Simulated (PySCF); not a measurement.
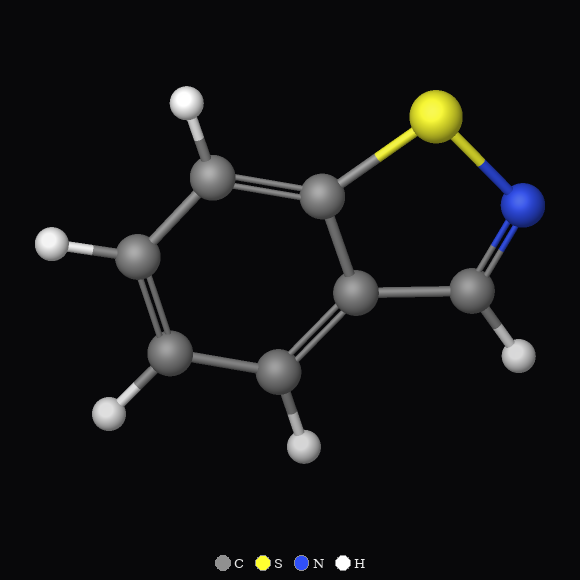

Double and triple bonds are drawn as two and three sticks.

What does the picture show?

Formula C7H5NS. SMILES: `c1ccc2sncc2c1`. Independent rings (smallest set): 1 of 5 members, 1 of 6 members, 2 of them aromatic. The point group is Cs. All atoms lie on one plane. Coordination: 7 C trigonal planar; 1 S bent; 1 N bent.

The parts below concern this one geometry. Atoms keep their numbers from picture to picture. Computed geometry: PBE0-D3(BJ)/def2-SVP optimisation. No frequency run is at hand to confirm it as a minimum.

**Electronic properties**

No frequency run is at hand to confirm it as a minimum. Method: PBE0/pcSseg-1 in tetrahydrofuran (IEF-PCM) (PySCF 2.14.0).

Estimate the dipole moment.

Answer. 3.75 D.

What is the HOMO energy (Kohn–Sham orbital)?

Answer. −6.82 eV.

What is the HOMO–LUMO gap?

Answer. 5.39 eV.

**NMR shielding**

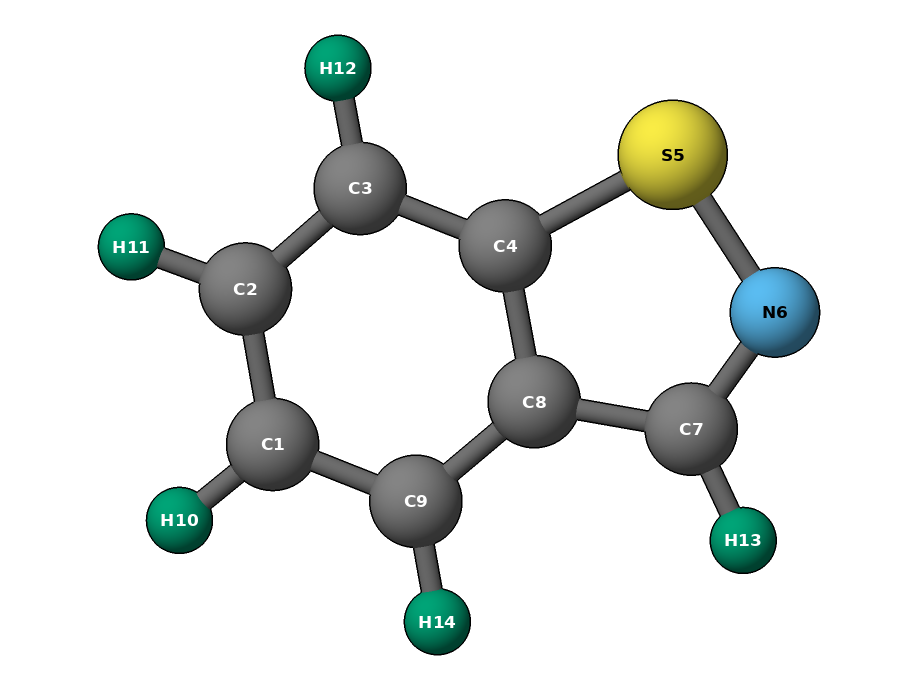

No frequency run is at hand to confirm it as a minimum. Properties computed with GIAO PBE0/pcSseg-1 NMR shielding, non-relativistic, IEF-PCM tetrahydrofuran (PySCF 2.14.0). Principal shieldings σ11 ≤ σ22 ≤ σ33, span Ω = σ33 − σ11, skew κ = 3(σiso − σ22)/Ω.

Give the shielding tensors of the S atoms.

```
atom    σ11    σ22    σ33   σiso      Ω      κ
  S5  −72.3  156.6  328.8  137.7  401.1  −0.14
```

Shieldings and span in ppm.

**Bond orders**

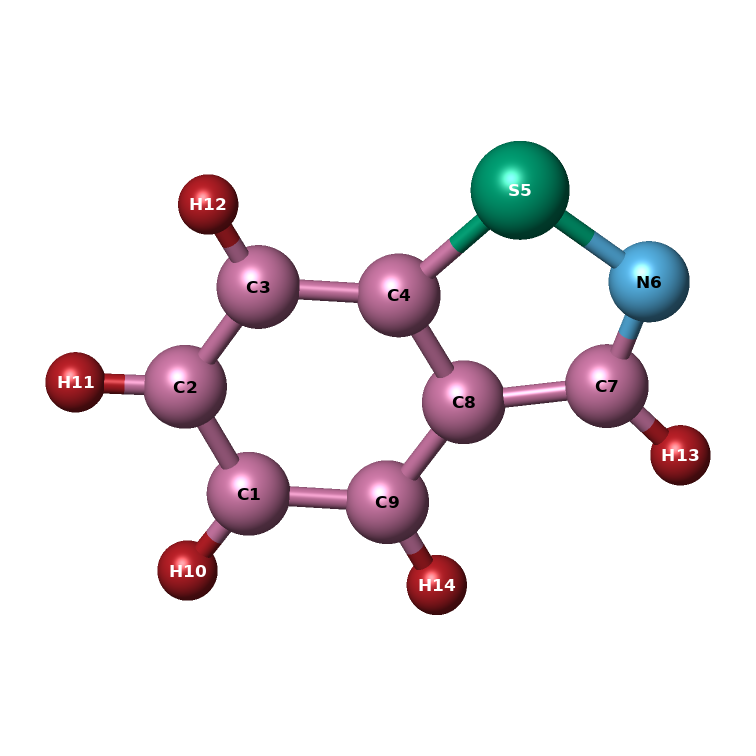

Every bond is drawn as one stick. No frequency run is at hand to confirm it as a minimum. Level of theory: PBE0/pcSseg-1 in benzene (IEF-PCM) (PySCF 2.14.0).

Which bond between heavy atoms has the highest Mayer bond order?

Answer. N6–C7, 1.65, at a length of 1.300 Å.

List the Mayer bond orders of C1–C2, C1–C9, C2–C3, C3–C4, C4–S5, C4–C8, S5–N6, N6–C7, C7–C8, C8–C9 (bonds between heavy atoms, one of each equivalent set).

| bond | Mayer order | length (Å) |
| --- | --- | --- |
| C1–C2 | 1.36 | 1.409 |
| C1–C9 | 1.50 | 1.384 |
| C2–C3 | 1.50 | 1.386 |
| C3–C4 | 1.30 | 1.401 |
| C4–S5 | 1.12 | 1.733 |
| C4–C8 | 1.28 | 1.414 |
| S5–N6 | 1.10 | 1.674 |
| N6–C7 | 1.65 | 1.300 |
| C7–C8 | 1.17 | 1.438 |
| C8–C9 | 1.28 | 1.405 |

Wall-clock times with 14 atoms in the input: PBE0/pcSseg-1 NMR shielding (2 runs), 38 to 41 s each; PBE0-D3(BJ)/def2-SVP geometry optimisation, 72 s. They ran on one thread (processor not recorded). Each time covers all that its run computed.
